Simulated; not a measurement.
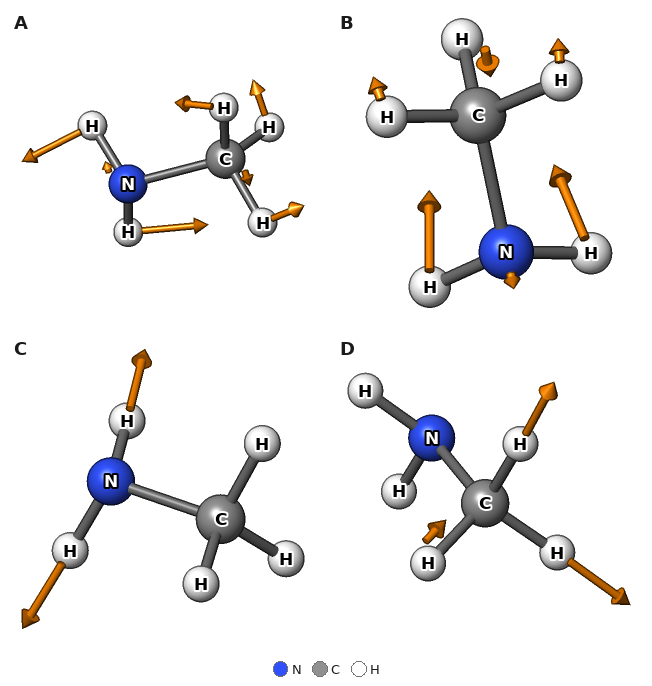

4 normal modes of one molecule or complex, as arrows. Harmonic vibrations computed with RKS PBE0-D4/def2-TZVP at a stationary point of the same level.

### Match the panels to the wavenumbers 832 cm⁻¹, 1347 cm⁻¹, 3081 cm⁻¹, 3532 cm⁻¹.

A: 1347 cm⁻¹, C–N–H bending
B: 832 cm⁻¹, C–N–H bending
C: 3532 cm⁻¹, in-phase stretching of 2 N–H bonds
D: 3081 cm⁻¹, out-of-phase stretching of 3 C–H bonds

Timing: the PBE0-D4/def2-TZVP vibrational analysis behind this (7 atoms in its input) needed 8.5 s on 8 threads of Arm Neoverse V1. The host was shared with other jobs. The program was a development build.
